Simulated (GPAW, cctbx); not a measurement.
## Fe3RhN: deformation density and structure factors from DFT

Question: by how much does bonding change the X-ray structure factors of Fe3RhN, how firmly does DFT give the change, and what does a routine refinement make of it?

The structure was built from the perovskite structure type, with a starting volume within about 10 % of a database entry's, and then relaxed; it need not be the stable form. All numbers below are calculated.

## 1. Relax the structure

The density hangs on the geometry, so cell and atoms are relaxed first, with the symmetry held. The cutoff is set higher than for the density because stress converges slowly with plane waves.

Settings: GPAW 26.7.0, PBE, 900 eV, 5×5×5 k-points, Fermi–Dirac width 0.1 eV, spin-polarised, BFGS to 0.03 eV/Å.

```text
cell
1.0
     3.701170018    0.000000000    0.000000000
     0.000000000    3.701170018    0.000000000
     0.000000000    0.000000000    3.701170018
Rh N Fe
1 1 3
Direct
0.000000000 0.000000000 0.000000000
0.500000000 0.500000000 0.500000000
0.000000000 0.500000000 0.500000000
0.500000000 0.000000000 0.500000000
0.500000000 0.500000000 0.000000000
```

```console
$ OMP_NUM_THREADS=1 mpirun -n 4 gpaw python run.py > gpaw.log
```

```text
BFGS:    0      -42.718582        1.842133
BFGS:    1      -42.855417        1.587572
BFGS:    2      -43.258231        0.193329
BFGS:    3      -43.265709        0.013066
cell  3.8500 3.8500 3.8500  90.00 90.00 90.00
volume 57.066 A^3, largest force 0.000 eV/A, largest stress 0.18 GPa
```

The cell moved far, while the k-mesh and basis were chosen for the start, so the final shape may be somewhat biased.

After 3 steps the volume has changed by +12.6 % and the energy by -0.547 eV; the largest stress left is 0.18 GPa. It took 78 s on 4 cores of Arm Neoverse V1 (shared host), peak memory 1 GiB.

Relaxed structure: Pm-3m (no. 221), a = 3.8500 Å, b = 3.8500 Å, c = 3.8500 Å, α = 90.00°, β = 90.00°, γ = 90.00°.

| atom | mult. | x | y | z |
| --- | --- | --- | --- | --- |
| Rh1 | 1 | 0 | 0 | 0 |
| Fe1 | 3 | 0 | 1/2 | 1/2 |
| N1 | 1 | 1/2 | 1/2 | 1/2 |

## 2. The all-electron density

X-rays see the whole electron density, so the PAW density is rebuilt with its core regions. Subtracting spherical free atoms from the same code cancels the cores and leaves the deformation density Δρ, the part due to bonding.

Settings: PBE, 550 eV, 6×6×6 k-points, Fermi–Dirac width 0.1 eV, spin-polarised; primitive cell of 5 atoms.

```console
$ OMP_NUM_THREADS=1 mpirun -n 4 gpaw python run.py > gpaw.log
```

```text
|iter:   1|       0s |  -45.274400 | +0.34 |       |  +9.0118|
|iter:   2|       2s |  -43.212190 | -1.36 | -0.74 |  +8.8907|
|iter:   3|       3s |  -42.816843 | -2.37 | -1.07 |  +8.8472|
...
|iter:  12|      15s |  -42.743663c| -6.99 | -3.62 |  +8.6140|
|iter:  13|      17s |  -42.743650c| -7.07 | -3.70 |  +8.6179|
|iter:  14|      18s |  -42.743655c| -7.59c| -4.32c|  +8.6176|
```

```text
grid (42, 42, 42)  electrons 130.000  moved by bonding 0.778 e
deformation density beyond 0.5 A of the nuclei: max 0.133, min -0.307 e/A^3
atom        x       y       z   Voronoi charge  moment
Rh1    0.0000  0.0000  0.0000      0.109       0.90
Fe2    0.0000  0.5000  0.5000      0.058       2.55
Fe3    0.5000  0.0000  0.5000      0.058       2.55
Fe4    0.5000  0.5000  0.0000      0.058       2.55
N 5    0.5000  0.5000  0.5000     -0.282       0.01
mean inner potential of superposed free atoms 26.776 V
total magnetic moment 8.618 muB
```

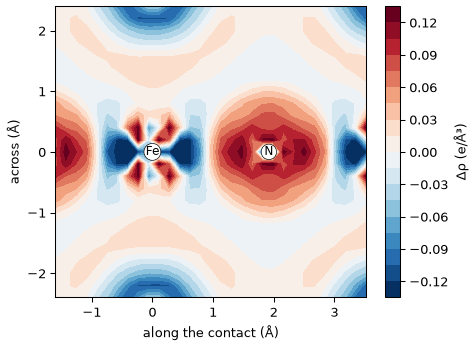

Deformation density in a plane through the shortest contact of the Fe atom at the origin; red gains electrons, blue loses them.

N gains most (-0.28 e) and Rh loses most (+0.11 e); N is the most electronegative element, but the order of the others doesn't follow electronegativity. Such charges fall far short of formal ones, since overlapping free atoms already put density on their neighbours. Along the shortest contact from the Fe atom at the map's origin, Fe–N at 1.92 Å, Δρ is +0.03 e/Å³ at the midpoint and highest, +0.13, 1.39 Å from Fe (points within 0.5 Å of a nucleus left out): little sits at the middle, as in a polar contact, whose build-up shifts to the more electronegative atom. At the midpoints of other shortest contacts it is +0.03 (Rh–Fe, 2.72 Å), -0.01 (Fe–Fe, 2.72 Å) and +0.01 (Rh–N, 3.33 Å) e/Å³. Point values carry grid noise of about 0.01 e/Å³. The cell's moment is 8.62 μB; the largest inside an atomic sphere is 2.55 μB. The run needed 14 iterations, 26 s.

## 3. From the density to structure factors

The Fourier components of Δρ, added to those of the free atoms, give the static X-ray structure factors; the Mott–Bethe relation turns them into the Fourier components V of the potential that fast electrons feel.

```text
static structure factors of the conventional cell: F in electrons, V (Mott-Bethe) in volts
   h  k  l      d  |F| table  |F| free   |F| DFT   change   |V| free  |V| DFT  change %
   0  1  0  3.8500    11.895    11.887    11.646   -0.241     0.134    0.421    214.3
   0  1  1  2.7224    21.244    21.225    21.246    0.020     2.842    2.830     -0.4
   1  1  1  2.2228    88.073    87.729    87.391   -0.338    11.219   11.353      1.2
   0  2  0  1.9250    90.547    90.200    90.164   -0.036    11.846   11.857      0.1
   0  2  1  1.7218    10.783    10.859    10.666   -0.193     0.272    0.318     16.9
   1  2  1  1.5718    16.666    16.741    16.772    0.031     1.837    1.831     -0.3
   0  2  2  1.3612    74.456    74.374    74.401    0.027     8.278    8.274     -0.0
   1  2  2  1.2833    10.177    10.234    10.240    0.006     0.234    0.233     -0.4
   0  3  0  1.2833    10.177    10.234    10.367    0.133     0.234    0.216     -7.5
   0  3  1  1.2175    14.737    14.807    14.754   -0.053     1.333    1.339      0.5
   1  3  1  1.1608    62.232    62.244    62.297    0.053     5.818    5.812     -0.1
   2  2  2  1.1114    64.582    64.637    64.687    0.050     6.485    6.480     -0.1
   0  3  2  1.0678     9.828     9.865     9.961    0.096     0.196    0.187     -4.5
   1  3  2  1.0290    13.734    13.789    13.772   -0.017     1.038    1.040      0.1
```

The largest X-ray change is -0.34 e on 111, 0.4 % of |F|. For electrons V goes as (Z − F)/g², so a change of F counts against Z − F, which is small at low angle and wherever the atoms' terms cancel: |V| of 010 moves by +214.3 % (0.13 to 0.42 V) against -2.0 % in |F|. The tabulated Hartree–Fock atoms differ from the free DFT atoms by up to 0.35 e, so the choice of reference atom matters too.

## 4. The functional ladder

The same geometry is run with other functionals, to see whether the bonding signal is larger than the spread between approximations. Free atoms are LDA for LDA and PBE otherwise. Any other changed setting is in the row's label.

| run | ΔF 111 (e) | ΔF 010 (e) | ΔF 021 (e) | q(N) (e) | moved (e) | time |
| --- | --- | --- | --- | --- | --- | --- |
| PBE | -0.338 | -0.241 | -0.193 | -0.282 | 0.778 | 26 s |
| LDA | -0.321 | -0.247 | -0.183 | -0.266 | 0.732 | 26 s |
| RPBE | -0.330 | -0.235 | -0.194 | -0.289 | 0.793 | 26 s |

At the base's settings ΔF(111) spans -0.338 to -0.321 e, a spread of 5 % of the PBE value; over the three listed reflections the spread is at most 6 %, so sign and size hold across the functionals. Times are from shared hosts.

## 5. What a spherical-atom refinement makes of it

Routine crystallography fits spherical atoms. To see the bias, intensities are simulated from tabulated atoms plus the DFT change ΔF, so that bonding alone can misfit (1934 reflections of the full sphere, merged to the counts below, to 0.5 Å, 1 % proportional noise plus counting noise, assumed isotropic U as listed, Δρ smeared by the mean U) and refined with cctbx over different ranges.

```csv
range,data,R1,GooF,U Rh1 (true 0.0056),U Fe1 (true 0.0069),U N1 (true 0.01),largest shift (Å),"Δρ max, min (e/Å³)"
all data,74,0.0030,1.39,0.0056,0.0069,0.0099,0.0000,"0.19, -0.28"
"low resolution, d > 0.84",22,0.0034,1.81,0.0055,0.0068,0.0103,0.0000,"0.15, -0.08"
"high order, d < 0.75",46,0.0028,1.23,0.0056,0.0069,0.0099,0.0000,"0.12, -0.19"
"occupancies free, d > 0.7",33,0.0026,1.40,0.0055,0.0070,0.0108,0.0000,"0.12, -0.15"
```

With all data GooF is 1.39, so the misfit of spherical atoms stands above the noise; the top residual peak lies 0.56 Å from N and 1.67 Å from Fe. No U is off by more than 3 s.u. at low resolution. Symmetry fixes every coordinate, so the shifts are zero by construction. With Rh1 held at 1 and the scale free, the other occupancies refine to Fe1 1.003(0.002) and N1 1.024(0.010), within three s.u. of full.

## 6. Answer

Bonding moves 0.78 e in the primitive cell of Fe3RhN and changes the structure factors of the conventional cell in the table above by at most 0.34 e (111, 0.4 %), and among reflections above 2 % of the strongest by up to 2.0 % (010). The shortest bond, Fe–N, has Δρ = +0.03 e/Å³ at its midpoint, low for a shared bond; with the charge transfer this is a polar contact. At the base's settings ΔF(111) spans -0.338 to -0.321 e, a spread of 5 % of the PBE value; over the three listed reflections the spread is at most 6 %, so sign and size hold across the functionals. With all data GooF is 1.39, so the misfit of spherical atoms stands above the noise. Limits: static density, frozen cores, no spin–orbit coupling; a ferromagnetic start is the only order tried, and the real ground state may be antiferromagnetic or insulating; no Hubbard U on Fe.

[Outputs are excerpts: Python notices, other lines and further rows are left out; steps that failed or that the build refused (PBEsol, TPSS) are not shown.]

[Logs are printed without paths, hosts, clocks, repeated set-up lines and the standing remarks that a program may print on its own settings, such as how far it seeks lower states.]
